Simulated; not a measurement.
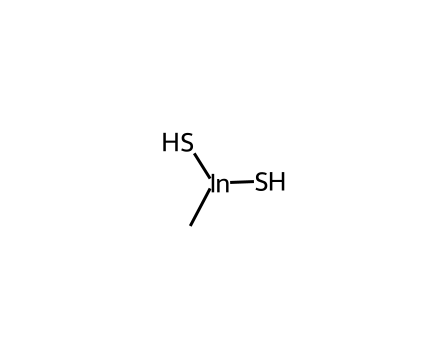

Skeletal drawing of a molecule.

Transcribe the drawing into SMILES.

[CH3][In]([SH])[SH]

Give the formula, hydrogens included.

CH5InS2.

An optimisation with PBE0-D4/def2-TZVP gave a structure of which point group?

Cs.

More results for the same structure follow; atom numbers are the same in all pictures, views and colours differ. The geometry was computed by an optimisation with PBE0-D4/def2-TZVP.

Geometry

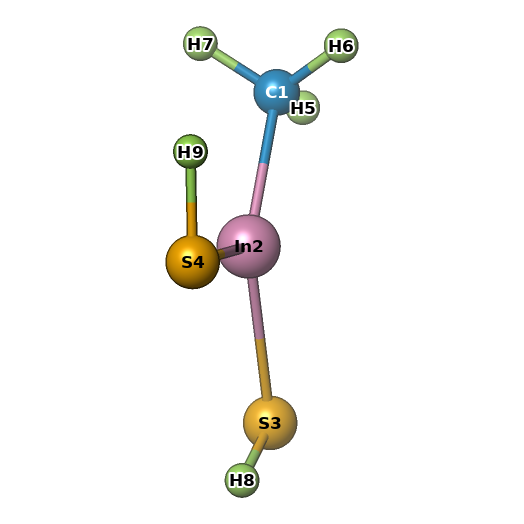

In2 lies behind S4. The molecule seen a little off the S4–In2 bond, S4 in front. Atoms fade into the background with distance from the viewer.

What is the torsion angle H9–S4–In2–S3? The sign is positive where the front bond must turn clockwise to cover the back bond.

180°, antiperiplanar (anti).

Vibrations

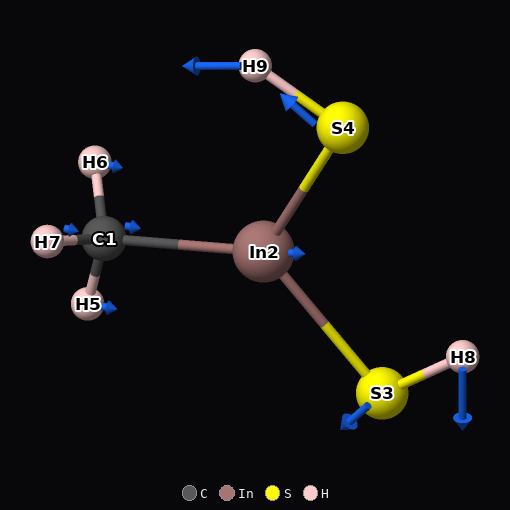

The arrows show one normal mode. Harmonic vibrations computed with RKS PBE0-D4/def2-TZVP, core potentials on In at a stationary point of the same level.

Describe the motion.

Mostly S–In–S bending.

Estimate its harmonic wavenumber.

87 cm⁻¹; it is mode 2 of 21 counted from the lowest.

Levels of theory compared

Program: an electronic-structure code.

Compare HOMO energy (eV), dipole (D) at these levels: B3LYP-D4/def2-TZVPP; PBE-D4/def2-TZVPP; r2SCAN-D4/def2-TZVPP; ωB97M-V/def2-TZVPP.

```json
{"level": "B3LYP-D4/def2-TZVPP", "HOMO energy (eV)": "−6.97", "dipole (D)": "2.38"}
{"level": "PBE-D4/def2-TZVPP", "HOMO energy (eV)": "−6.04", "dipole (D)": "2.32"}
{"level": "r2SCAN-D4/def2-TZVPP", "HOMO energy (eV)": "−6.32", "dipole (D)": "2.43"}
{"level": "ωB97M-V/def2-TZVPP", "HOMO energy (eV)": "−9.40", "dipole (D)": "2.39"}
```

Charges

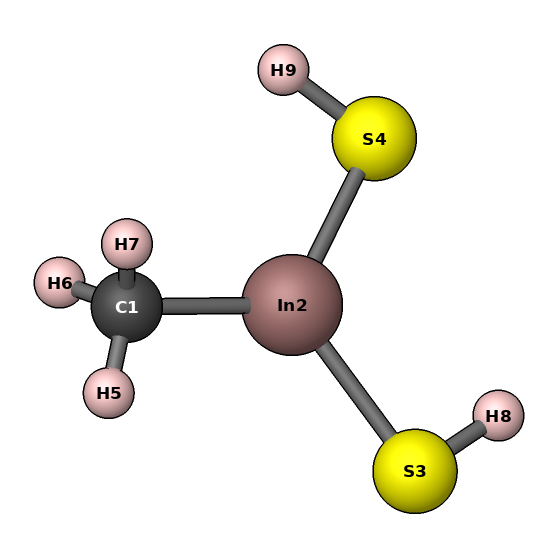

The questions are on Mulliken charges. Level of theory: RKS r2SCAN-D4/def2-TZVPP, core potentials on In.

Which atom carries the highest charge (most positive or least negative)?

In2 (0.70 e).

And the lowest?

C1 (−0.44 e).

Give the Mulliken charges atom by atom.

| atom | value (e) |
| --- | --- |
| C1 | −0.44 |
| In2 | 0.70 |
| S3 | −0.39 |
| S4 | −0.38 |
| H5 | 0.10 |
| H6 | 0.09 |
| H7 | 0.09 |
| H8 | 0.12 |
| H9 | 0.11 |

Mulliken values depend strongly on the basis set and can even reverse the polarity of a bond.

Wall times with 9 atoms in the input: PBE-D4/def2-TZVPP single point, 2.7 s; r2SCAN-D4/def2-TZVPP single point, 6 s; B3LYP-D4/def2-TZVPP single point, 6.5 s; wB97M-V/def2-TZVPP single point, 14 s; PBE0-D4/def2-TZVP relaxation, 27 s; PBE0-D4/def2-TZVP vibrational analysis, 2.8 min. They ran on 4 threads of Intel Xeon Platinum 8375C. Each time covers all that its run computed. The hosts were shared, so the times are rough. The program was a development build.
